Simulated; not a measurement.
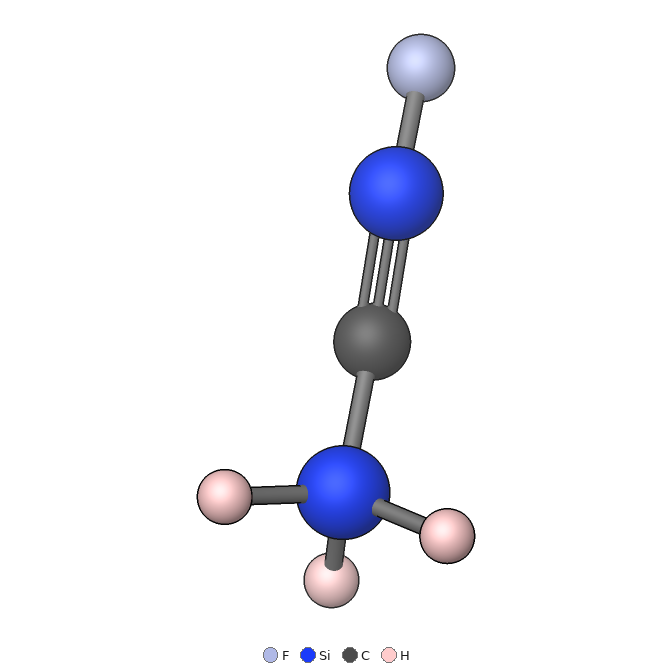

The computed structure is the end point of a PBE0-D4/def2-TZVP optimisation. No frequency run is at hand to confirm it as a minimum. Properties computed with RKS PBE0-D4/def2-TZVPP.

Computed properties:

The species is CH3FSi2 (`F[Si]#C[SiH3]`).
- HOMO energy (Kohn–Sham orbital): −7.05 eV
- LUMO energy (Kohn–Sham orbital): −3.91 eV
- HOMO–LUMO gap: 3.13 eV
- dispersion correction: −12.5 kJ/mol

The PBE0-D4/def2-TZVPP run behind this (7 atoms in its input) took 0.95 s of wall time on 2 threads of AMD EPYC 9R45. The host was shared, so the time is rough. The program was a development build.
